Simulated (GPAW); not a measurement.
# Eigenchannels: K chain with a Se atom on top of one atom

The transmission of a K chain with a Se atom on top of one atom is taken apart here into eigenchannels, independent ways through the junction (PBE in GPAW, DZP basis). They are numbered by size at each energy, so that one number can stand for different waves at different energies. The atoms stand where they were built, without relaxation. Both spins are treated alike.

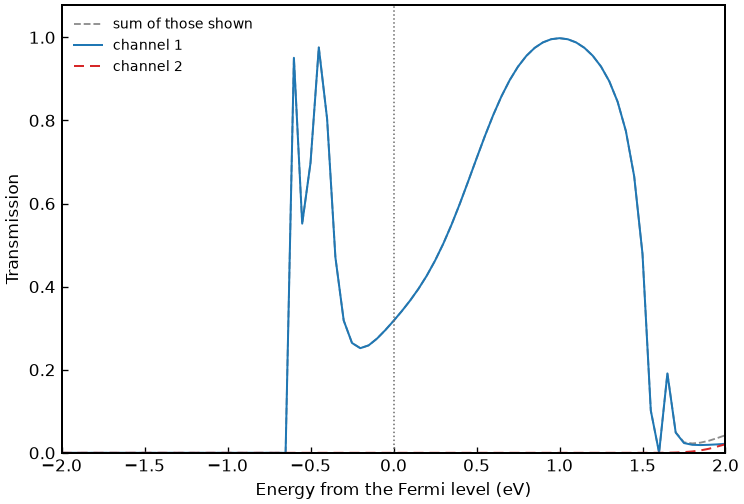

At the Fermi level channel 1, channel 2 and channel 3 pass 0.32, 0.00 and 0.00 of an electron wave for each spin; at low temperature practically all the current takes one of them. The leads are straight, evenly spaced chains, which a free chain of such atoms needn't be.

Values given without a source come from calculations.

Run time: 95 s on 2 threads of Arm Neoverse V2, shared host (GPAW, transmission, PBE, LCAO, K11Se, 12 atoms, k-mesh 1×1×2, basis dzp, transverse mesh 1×1).
